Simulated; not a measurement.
# Simulated STM of Rh(311)

What would an STM show on Rh(311) at several biases?

Main program and level: unnamed code; plane-wave DFT, PBE, built-in PAW, in the first sound run; inputs show where later runs differ.

## Step 1: Set-up

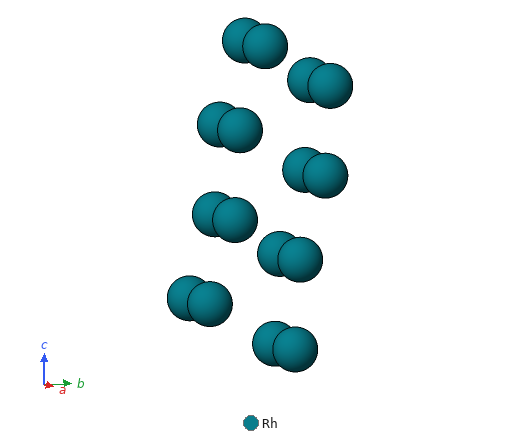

The cell as given, from the side, with the c axis up (rhodium blue). 2×1×1 cells are drawn.

The cell holds 8 atoms: 8 Rh. Cell: a = 2.687 Å, b = 4.654 Å, c = 25.020 Å, α = 90.0°, β = 90.0°, γ = 106.8°. Vacuum lies along c.

## Step 2: Relaxing the slab

The structure is relaxed first, because levels and dipoles at a surface follow the positions of the outer atoms.

input.yaml reads:

```yaml
crystal:
  lattice:
    - [2.68700577, 0.0, 0.0]
    - [-1.34350288, 4.45589497, 0.0]
    - [0.0, 0.0, 25.0202017658]
  atoms:
    - { symbol: Rh, position: [0.81818182, 0.63636364, 0.3397254778] }
    - { symbol: Rh, position: [0.09090909, 0.18181818, 0.3855181984] }
    - { symbol: Rh, position: [0.36363636, 0.72727273, 0.4313109191] }
    - { symbol: Rh, position: [0.63636364, 0.27272727, 0.4771036397] }
    - { symbol: Rh, position: [0.90909091, 0.81818182, 0.5228963603] }
    - { symbol: Rh, position: [0.18181818, 0.36363636, 0.5686890809] }
    - { symbol: Rh, position: [0.45454545, 0.90909091, 0.6144818016] }
    - { symbol: Rh, position: [0.72727273, 0.45454545, 0.6602745222] }
kpoints:
  mp_grid: { grid: [11, 6, 1] }
hamiltonian:
  xc: pbe
scf:
  occupations: { method: fermi_dirac, width: 0.1 }
  convergence: { dr2_threshold: 1.0e-08 }
efield:
  axis: 3
  dipole_correction: true
  ramp_position: 0.97
  ramp_width: 0.06
relax:
  f_tol: 0.015
  max_steps: 90
  constraints: [{ sites: [0, 1] }]
output:
  write_potential: true
  write_density: true
  volumetric_format: npy
```

On the command line:

```
$ dft run input.yaml --threads 4 --pin off --max-ram 6144MiB --backend cpu --events-out ev --progress --plain --runs-dir out
```

Numbers of over 12 decimals in the logs are rounded to 6 here.

Log:

```text
Warning: crystal.symmetry: narrowed to the stabiliser of the k-point mesh — unitary ops 2 → 1; excluded 1 operation that carries a point of the 11×6×1 mesh (shift [0, 0, 0]) off the mesh (the run samples exactly the mesh kpoints.mp_grid names, as under crystal.symmetry.detect: false, and its converged state has the mesh's symmetry, not the crystal's; ε∞, the Born charges and the force constants of a linear response (`dielectric:` by the response, `phonons.method: dfpt`) are averaged over those of the crystal's operations that the state keeps within a tolerance, where `mesh_tensors`, `unaveraged_element` or `gamma_mean_max_change_ev_ang2` stands beside them; [rest of the remark cut]
Engine: dft, aarch64-unknown-linux-gnu
Pseudopotentials: kind: paw
Pseudopotential: Rh, paw, valence charge 17, recommended cutoff 420 eV (normal), Rh.paw
Functional definition: PBE
  parameter kappa = 0.804
  parameter beta = 0.066725
  exchange = pbe_x(kappa = kappa, mu = beta*pi^2/3)
  correlation = pbe_c(beta = beta)
Crystal: 8 atoms, lattice volume = 299.567 Å³
Basis set: ecut = 420 eV, 5881 PW (Γ), exchange–correlation on 36×64×360 points (8 copies of the dense FFT grid, shifted against one another)
Bands: 82, of which v1, the nominal top of the filled ones, is band 68 counted from 1 (67 counted from 0)
Symmetry: 1 space group operations
k-points: 34 of 66 (time reversal used)
Non-local potential: Rh, projectors of the file, l = 0: 3, l = 1: 2, l = 2: 2, l = 3: 1
PAW form: soft (Blöchl's): semilocal exchange-correlation on the pseudo side does not see the compensation charge
PAW one-centre angular grid: Rh, 590 points (default); XC on 64 Gauss nodes
Initial density: superposition of atomic densities (neutral atoms: chi_scale 0, normalization atom), corrected by the library's trained network
Initial wavefunctions: pseudopotential atomic-orbital guess
Functional: x = pbe(κ = 0.804, μ = 0.219515), c = pbe(β = 0.066725)
SCF iter   1: F=—  HF=-51219.576883 eV  |F-HF|=—  |Δ(HF+E_count)|=         —  Δρ=7.85e-3  dr2=8.96e-1  ethr=1.77e-3  p=-0.000 e·Å  D=-1.94e-14 V/Å  ΔV_dip=0.00 eV  dr2_dipole=1.23e-7  V_vac-E_F(+/−)=4.53/4.53 eV  ⟨swp⟩=8.2  Hψ=12883  notcnv=0  defer=27
efield: sawtooth ramp at fractional position 0.9700 (set: `efield.ramp_position`, or a place that a band, a saddle search or an elastic batch's reference lends), width 0.0600; the density the first Hamiltonian is built on has a dipole p = -0.000 e·Å; the dipole correction subtracts the counter field D = -1.94e-14 V/Å, which shifts the + side's vacuum level by +0.00 eV against the − side's; the planar-averaged density in the ramp window peaks in size at 1.9e-5 e/Å³
preconditioner: auto → LDOS  [metal: Δε(μ)=0.007 eV  Ē_g=5.322 eV  σ=0.100 eV  W_gap=0.02  n_scr=48 (ndim 8)  ℏωp=18.2 eV  f_vac=0.570  D(μ)=13.12/eV (n_scr^D=104)  β→1.0]
SCF iter   2: F=—  HF=-51219.562579 eV  |F-HF|=—  |Δ(HF+E_count)|=   1.43e-2  Δρ=2.66e-3  dr2=1.51e-2  ethr=6.59e-4  p=0.000 e·Å  D=1.52e-5 V/Å  ΔV_dip=-0.00 eV  dr2_dipole=9.94e-7  V_vac-E_F(+/−)=4.74/4.74 eV  ⟨swp⟩=2.1  Hψ=3367  notcnv=0  defer=46
SCF iter   3: F=—  HF=-51219.562918 eV  |F-HF|=—  |Δ(HF+E_count)|=   3.38e-4  Δρ=1.83e-3  dr2=1.43e-2  ethr=1.11e-5  p=-0.000 e·Å  D=-2.20e-6 V/Å  ΔV_dip=0.00 eV  dr2_dipole=2.00e-7  V_vac-E_F(+/−)=4.72/4.72 eV  ⟨swp⟩=3.0  Hψ=6116  notcnv=0  defer=46
SCF iter   4: F=—  HF=-51219.560021 eV  |F-HF|=—  |Δ(HF+E_count)|=   2.90e-3  Δρ=7.24e-4  dr2=1.49e-3  ethr=1.05e-5  p=-0.000 e·Å  D=-3.49e-6 V/Å  ΔV_dip=0.00 eV  dr2_dipole=3.02e-8  V_vac-E_F(+/−)=4.73/4.73 eV  ⟨swp⟩=2.0  Hψ=3916  notcnv=0  defer=46
SCF iter   5: F=—  HF=-51219.559801 eV  |F-HF|=—  |Δ(HF+E_count)|=   2.20e-4  Δρ=1.19e-4  dr2=3.71e-5  ethr=1.09e-6  p=-0.000 e·Å  D=-1.65e-7 V/Å  ΔV_dip=0.00 eV  dr2_dipole=8.56e-9  V_vac-E_F(+/−)=4.73/4.73 eV  ⟨swp⟩=2.2  Hψ=4225  notcnv=0  defer=46
SCF iter   6: F=—  HF=-51219.559793 eV  |F-HF|=—  |Δ(HF+E_count)|=   8.26e-6  Δρ=3.08e-5  dr2=5.97e-6  ethr=2.73e-8  p=0.000 e·Å  D=1.04e-7 V/Å  ΔV_dip=-0.00 eV  dr2_dipole=5.20e-11  V_vac-E_F(+/−)=4.74/4.74 eV  ⟨swp⟩=2.4  Hψ=5062  notcnv=0  defer=46
SCF iter   7: F=—  HF=-51219.559677 eV  |F-HF|=—  |Δ(HF+E_count)|=   1.16e-4  Δρ=1.49e-5  dr2=8.37e-7  ethr=4.39e-9  p=0.000 e·Å  D=2.04e-7 V/Å  ΔV_dip=-0.00 eV  dr2_dipole=4.39e-12  V_vac-E_F(+/−)=4.74/4.74 eV  ⟨swp⟩=2.2  Hψ=4248  notcnv=0  defer=46
SCF iter   8: F=—  HF=-51219.559677 eV  |F-HF|=—  |Δ(HF+E_count)|=   3.62e-8  Δρ=3.67e-6  dr2=7.90e-8  ethr=6.15e-10  p=0.000 e·Å  D=2.10e-7 V/Å  ΔV_dip=-0.00 eV  dr2_dipole=1.31e-11  V_vac-E_F(+/−)=4.74/4.74 eV  ⟨swp⟩=2.8  Hψ=5766  notcnv=0  defer=46
SCF iter   9: F=—  HF=-51219.559677 eV  |F-HF|=—  |Δ(HF+E_count)|=   5.59e-8  Δρ=2.31e-6  dr2=1.96e-8  ethr=7.35e-12  p=0.000 e·Å  D=8.47e-8 V/Å  ΔV_dip=-0.00 eV  dr2_dipole=4.58e-12  V_vac-E_F(+/−)=4.74/4.74 eV  ⟨swp⟩=10.5  Hψ=21202  notcnv=0
SCF iter  10: F=-51219.559677 eV  HF=-51219.559677 eV  |F-HF|=2.10e-8  |Δ(HF+E_count)|=   9.06e-9  Δρ=5.64e-7  dr2=7.87e-10  ethr=7.35e-12  p=0.000 e·Å  D=5.57e-8 V/Å  ΔV_dip=-0.00 eV  dr2_dipole=3.40e-13  V_vac-E_F(+/−)=4.74/4.74 eV  ⟨swp⟩=9.6  Hψ=19175  notcnv=0
SCF 1 converged in 10 iterations: F = -51219.559677 eV  dr2 = 7.87e-10
  greatest PAW one-centre occupation: 1.000 electrons in one spin orbital (limit 2), on the Rh atom at site 5 (counted from 0), in its partial waves of l = 0
relax step   1: F+E_penalty+E_count = -51219.55967675 eV  Δ(F+E_penalty+E_count) = +0.000e0 eV  max|allowed force component| = 6.415e-1 eV/Å  Δτ_max = 0.0000 Å  (10 SCF iters, accepted)
Initial density: handed on by an earlier stage of this run
Initial wavefunctions: those handed on with the density
iter 1 solved again at ethr=4.31e-4 eV; its pass at ethr=3.10e-3 eV (dr2=5.87e-1 eV) is discarded
SCF iter   1: F=—  HF=-51219.633266 eV  |F-HF|=—  |Δ(HF+E_count)|=         —  Δρ=9.09e-3  dr2=5.05e-1  ethr=4.31e-4  p=-0.000 e·Å  D=-1.11e-7 V/Å  ΔV_dip=0.00 eV  dr2_dipole=1.10e-1  V_vac-E_F(+/−)=4.73/4.73 eV  ⟨swp⟩=1.0  Hψ=9065  notcnv=0  defer=50
efield: sawtooth ramp at fractional position 0.9700 (set: `efield.ramp_position`, or a place that a band, a saddle search or an elastic batch's reference lends), width 0.0600; the density the first Hamiltonian is built on has a dipole p = -0.000 e·Å; the dipole correction subtracts the counter field D = -1.11e-7 V/Å, which shifts the + side's vacuum level by +0.00 eV against the − side's; the planar-averaged density in the ramp window peaks in size at 3.9e-6 e/Å³
[...]
SCF iter   5: F=—  HF=-51219.618707 eV  |F-HF|=—  |Δ(HF+E_count)|=   2.83e-6  Δρ=1.97e-5  dr2=1.82e-6  ethr=1.51e-8  p=-0.006 e·Å  D=-3.42e-3 V/Å  ΔV_dip=0.09 eV  dr2_dipole=3.16e-11  V_vac-E_F(+/−)=4.80/4.71 eV  ⟨swp⟩=2.3  Hψ=4540  notcnv=0  defer=50
SCF iter   6: F=—  HF=-51219.618583 eV  |F-HF|=—  |Δ(HF+E_count)|=   1.25e-4  Δρ=6.62e-6  dr2=3.10e-7  ethr=1.34e-9  p=-0.006 e·Å  D=-3.43e-3 V/Å  ΔV_dip=0.09 eV  dr2_dipole=1.51e-8  V_vac-E_F(+/−)=4.80/4.71 eV  ⟨swp⟩=2.1  Hψ=4163  notcnv=0  defer=50
SCF iter   7: F=—  HF=-51219.618583 eV  |F-HF|=—  |Δ(HF+E_count)|=   2.40e-7  Δρ=2.25e-6  dr2=2.31e-8  ethr=2.28e-10  p=-0.006 e·Å  D=-3.44e-3 V/Å  ΔV_dip=0.09 eV  dr2_dipole=9.45e-11  V_vac-E_F(+/−)=4.80/4.71 eV  ⟨swp⟩=2.0  Hψ=3941  notcnv=0  defer=50
SCF iter   8: F=-51219.618583 eV  HF=-51219.618583 eV  |F-HF|=3.16e-8  |Δ(HF+E_count)|=   2.89e-8  Δρ=1.02e-6  dr2=4.04e-9  ethr=7.35e-12  p=-0.006 e·Å  D=-3.44e-3 V/Å  ΔV_dip=0.09 eV  dr2_dipole=5.93e-14  V_vac-E_F(+/−)=4.80/4.71 eV  ⟨swp⟩=10.1  Hψ=20491  notcnv=0
SCF 3 converged in 8 iterations: F = -51219.618583 eV  dr2 = 4.04e-9
relax step   3: F+E_penalty+E_count = -51219.61858306 eV  Δ(F+E_penalty+E_count) = -6.533e-3 eV  max|allowed force component| = 8.356e-2 eV/Å  Δτ_max = 0.0208 Å  (8 SCF iters, accepted)
[...]
relax step   4: F+E_penalty+E_count = -51219.61874272 eV  Δ(F+E_penalty+E_count) = -1.597e-4 eV  max|allowed force component| = 4.825e-2 eV/Å  Δτ_max = 0.0132 Å  (8 SCF iters, accepted)
[...]
relax step   5: F+E_penalty+E_count = -51219.61911931 eV  Δ(F+E_penalty+E_count) = -3.766e-4 eV  max|allowed force component| = 2.187e-2 eV/Å  Δτ_max = 0.0081 Å  (7 SCF iters, accepted)
SCF iter   1: F=—  HF=-51219.619323 eV  |F-HF|=—  |Δ(HF+E_count)|=         —  Δρ=2.39e-4  dr2=4.32e-4  ethr=1.56e-6  p=-0.007 e·Å  D=-4.02e-3 V/Å  ΔV_dip=0.10 eV  dr2_dipole=1.40e-4  V_vac-E_F(+/−)=4.81/4.71 eV  ⟨swp⟩=2.0  Hψ=4833  notcnv=0  defer=50
efield: sawtooth ramp at fractional position 0.9700 (set: `efield.ramp_position`, or a place that a band, a saddle search or an elastic batch's reference lends), width 0.0600; the density the first Hamiltonian is built on has a dipole p = -0.007 e·Å; the dipole correction subtracts the counter field D = -4.02e-3 V/Å, which shifts the + side's vacuum level by +0.10 eV against the − side's; the planar-averaged density in the ramp window peaks in size at 3.1e-6 e/Å³
preconditioner: auto → LDOS  [metal: Δε(μ)=0.004 eV  Ē_g=5.374 eV  σ=0.100 eV  W_gap=0.01  n_scr=48 (ndim 8)  ℏωp=18.2 eV  f_vac=0.572  D(μ)=13.14/eV (n_scr^D=104)  β→1.0]
SCF iter   2: F=—  HF=-51219.619304 eV  |F-HF|=—  |Δ(HF+E_count)|=   1.82e-5  Δρ=9.20e-5  dr2=2.31e-5  ethr=3.18e-7  p=-0.007 e·Å  D=-3.99e-3 V/Å  ΔV_dip=0.10 eV  dr2_dipole=2.00e-6  V_vac-E_F(+/−)=4.81/4.71 eV  ⟨swp⟩=1.5  Hψ=3358  notcnv=0  defer=50
SCF iter   3: F=—  HF=-51219.619290 eV  |F-HF|=—  |Δ(HF+E_count)|=   1.42e-5  Δρ=5.41e-5  dr2=1.28e-5  ethr=1.70e-8  p=-0.007 e·Å  D=-3.96e-3 V/Å  ΔV_dip=0.10 eV  dr2_dipole=2.44e-6  V_vac-E_F(+/−)=4.81/4.71 eV  ⟨swp⟩=3.1  Hψ=5798  notcnv=0  defer=50
SCF iter   4: F=—  HF=-51219.619287 eV  |F-HF|=—  |Δ(HF+E_count)|=   3.12e-6  Δρ=6.70e-6  dr2=4.37e-7  ethr=9.42e-9  p=-0.007 e·Å  D=-3.99e-3 V/Å  ΔV_dip=0.10 eV  dr2_dipole=7.30e-9  V_vac-E_F(+/−)=4.81/4.71 eV  ⟨swp⟩=2.1  Hψ=4093  notcnv=0  defer=50
SCF iter   5: F=—  HF=-51219.619166 eV  |F-HF|=—  |Δ(HF+E_count)|=   1.21e-4  Δρ=2.58e-6  dr2=3.19e-8  ethr=3.22e-10  p=-0.007 e·Å  D=-3.99e-3 V/Å  ΔV_dip=0.10 eV  dr2_dipole=6.17e-10  V_vac-E_F(+/−)=4.81/4.71 eV  ⟨swp⟩=3.1  Hψ=5656  notcnv=0  defer=50
SCF iter   6: F=-51219.619166 eV  HF=-51219.619166 eV  |F-HF|=2.02e-8  |Δ(HF+E_count)|=   1.41e-7  Δρ=7.95e-7  dr2=3.41e-9  ethr=7.35e-12  p=-0.007 e·Å  D=-3.99e-3 V/Å  ΔV_dip=0.10 eV  dr2_dipole=5.11e-12  V_vac-E_F(+/−)=4.81/4.71 eV  ⟨swp⟩=9.6  Hψ=19460  notcnv=0
SCF 6 converged in 6 iterations: F = -51219.619166 eV  dr2 = 3.41e-9
relax step   6: F+E_penalty+E_count = -51219.61916591 eV  Δ(F+E_penalty+E_count) = -4.660e-5 eV  max|allowed force component| = 6.624e-4 eV/Å  Δτ_max = 0.0023 Å  (6 SCF iters, accepted)
NSCF: frozen V_eff on 34 k-points
the band table was solved once a step of the walk had ended and its energy, with any forces and stress, was formed, with the checks that follow a solve (14389 applications of the Hamiltonian). They found nothing against the state; the energy, forces and stress were not computed again (output.eigenvalues in the input reference)
WARN: The input density's exchange-correlation potential varies sharply where the density is thin. Do not read a vacuum level from v_tot or v_xc, or from such a field of the output density. On a cell that repeats whose density bears no net charge and no dipole along the vacuum's axis use v_es (v_loc + v_h of the components); under efield.dipole_correction with no amplitude use v_es + v_field, which holds any external [...]
SCF converged after 6 iterations
Free energy (F): -51219.619166 eV
Harris-Foulkes:  -51219.619166 eV  (|F-HF|=2.02e-8)
Internal energy: -51219.182641 eV  (E = F + TS)
E sigma→0 (E₀):  -51219.400904 eV
Entropy (-TS):   -0.436525 eV (-54.566 meV/atom)
Fermi energy:    5.194949 eV
Dipole field:    D = -0.003990 V/Å  (p = -0.006605 e·Å, saw-weighted, corrected)
Work function:   Φ+ = 4.8120 eV   Φ− = 4.7122 eV
Levels:          The Fermi level and band energies are counted from a zero that moves with the ramp; work functions are not
--- Per-component energies (eV) ---
  E_band       = -2979.461657
  E_kinetic    = 4580.629235
  E_local      = -247063.570087  (includes V_loc(G=0)·N_el)
  E_nonlocal   = 2844.735830
  E_hartree    = 120526.032768
  E_xc         = -1769.057061
  E_vxc        = -2219.953259  (∫ρ·V_xc dr)
  E_paw        = -28698.208684  (= ΣΔE_a)
  E_vpaw       = -2173.379160  (= ΣTr[D̂ρ^β])
  E_aug_tail   = 0.006863  (compensation charges beyond the density's cutoff)
  E_efield     = 0.000013  (sawtooth field / dipole correction)
  E_vefield    = 0.000250  (∫n·V_field dr)
  E_ewald      = 98360.248481
  E_smearing   = -0.436525  (= −TS)
  E_closure    = -0.000000  (closes the sum)
  Σ components = -51219.619166   (vs F -51219.619166, Δ=0.00e0)
--- Forces (eV/Å), atoms counted from 1 ---
  atom   1  Rh     0.00145737    -0.08433494     0.53563108
  atom   2  Rh    -0.00143957     0.08475172    -0.53646933
  atom   3  Rh    -0.00004900    -0.00006398    -0.00066238
  atom   4  Rh    -0.00013550    -0.00031100    -0.00002762
  atom   5  Rh     0.00014696     0.00010765     0.00063260
  atom   6  Rh     0.00000659     0.00003639     0.00017416
  atom   7  Rh     0.00005892     0.00015027     0.00027037
  atom   8  Rh    -0.00004534    -0.00033280     0.00042674
  max |Σ_I F_I| component: 2.44e-5 eV/Å
--- Band table (eV; the first three rows and the last of 34) ---
  k-point 0: bands = [... 64 lower, 4.3599, 4.3748, 4.4291, 4.7477, 5.0334, 5.3046, 5.3294, 5.6332, ... 10 higher]
  k-point 1: bands = [... 64 lower, 4.4251, 4.4605, 4.5312, 4.8788, 4.8813, 5.1237, 5.3299, 5.6333, ... 10 higher]
  k-point 2: bands = [... 64 lower, 4.6688, 4.7662, 4.9528, 4.9816, 5.0858, 5.1417, 5.2565, 5.4556, ... 10 higher]
  k-point 33: bands = [... 64 lower, 5.1548, 5.2260, 5.4858, 5.5177, 5.7291, 5.7893, 6.0332, 6.1678, ... 10 higher]
--- Relaxed structure (6 steps of the walk, 6 accepted, 0 SCFs on fresh bases) ---
  F+E_penalty+E_count = -51219.61916591 eV   max|allowed force component| = 6.624e-4 eV/Å
  atoms:
    - { symbol: Rh, position: [0.81818182, 0.63636364, 0.339725] }
    - { symbol: Rh, position: [0.09090909, 0.181818, 0.385518] }
    - { symbol: Rh, position: [0.364481, 0.728539, 0.430207] }
    - { symbol: Rh, position: [0.636790, 0.272899, 0.477959] }
    - { symbol: Rh, position: [0.908101, 0.815355, 0.522696] }
    - { symbol: Rh, position: [0.178774, 0.357319, 0.568623] }
    - { symbol: Rh, position: [0.455192, 0.908883, 0.618158] }
    - { symbol: Rh, position: [0.727929, 0.455024, 0.657245] }
```

It took 2.4 min on 4 threads of Arm Neoverse V1, shared host; peak memory 1.1 GiB.

The steps of the relaxation:

```csv
step,energy less that of the first step (eV),largest force component (eV/Å)
1,0.0000,0.6414
2,-0.0524,0.3319
3,-0.0589,0.0836
4,-0.0591,0.0483
5,-0.0594,0.0219
6,-0.0595,0.0007
```

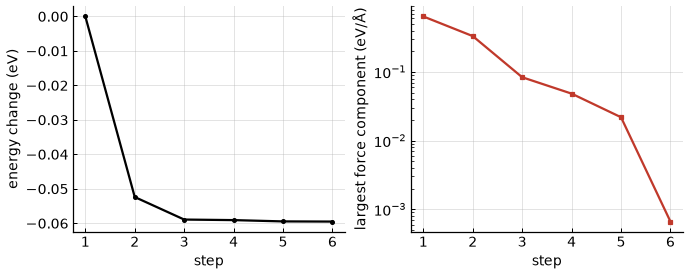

Energy and largest force along the relaxation.

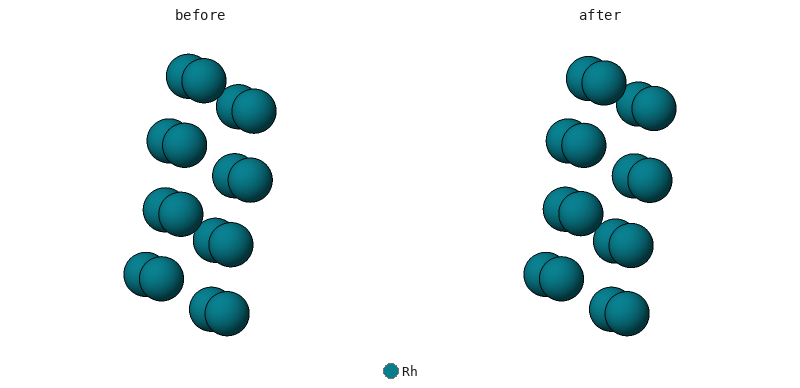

Before and after, at one scale.

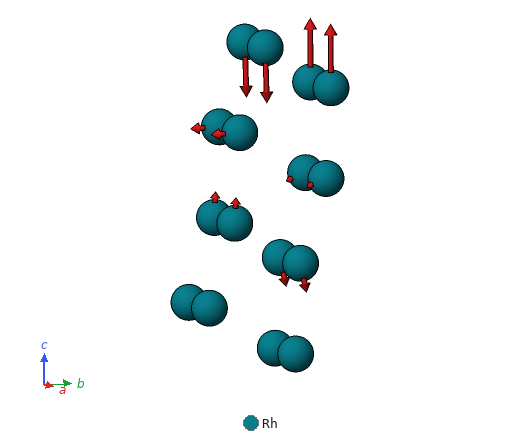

Displacements in the relaxation, exaggerated; the longest in the cell stands for 0.09 Å. 2×1×1 cells are drawn.

The atoms that moved most (Å):

```
atom     dx      dy      dz  length
 Rh7  0.002  -0.001   0.092   0.092
 Rh8  0.001   0.002  -0.076   0.076
 Rh6  0.000  -0.028  -0.002   0.028
 Rh3  0.001   0.006  -0.028   0.028
 Rh4  0.001   0.001   0.021   0.021
 Rh5  0.001  -0.013  -0.005   0.014
```

Final coordinates:

```cif
data_structure
_symmetry_space_group_name_H-M 'P 1'
_symmetry_Int_Tables_number 1
_cell_length_a 2.6870
_cell_length_b 4.6540
_cell_length_c 25.0202
_cell_angle_alpha 90.000
_cell_angle_beta 90.000
_cell_angle_gamma 106.779
_cell_volume 299.57
loop_
_atom_site_label
_atom_site_type_symbol
_atom_site_fract_x
_atom_site_fract_y
_atom_site_fract_z
_atom_site_occupancy
Rh1 Rh 0.81818 0.63636 0.33973 1
Rh2 Rh 0.09091 0.18182 0.38552 1
Rh3 Rh 0.36448 0.72854 0.43021 1
Rh4 Rh 0.63679 0.27290 0.47796 1
Rh5 Rh 0.90810 0.81535 0.52270 1
Rh6 Rh 0.17877 0.35732 0.56862 1
Rh7 Rh 0.45519 0.90888 0.61816 1
Rh8 Rh 0.72793 0.45502 0.65725 1
```

Numbers from this step:

* energy at zero smearing: -51219.4009 eV
* work function, upper face: 4.812 eV
* work function, lower face: 4.712 eV
* dipole along the normal: -0.006605 e·Å
* step between the vacuum levels: 0.09983 eV

The relaxation took 6 steps and lowered the energy by 0.059 eV; the largest force on the free atoms ends at 6.6e-4 eV/Å.

The work function of the upper face is 4.81 eV.

[end of part 1 of 3]

[Logs are printed without paths, hosts, clocks, repeated set-up lines and the standing remarks that a program may print on its own settings, such as how far it seeks lower states.]

[Hosts, paths, dates, database ids (printed as entryN), source tags and the programs' standing remarks are cut or masked in the printed files.]
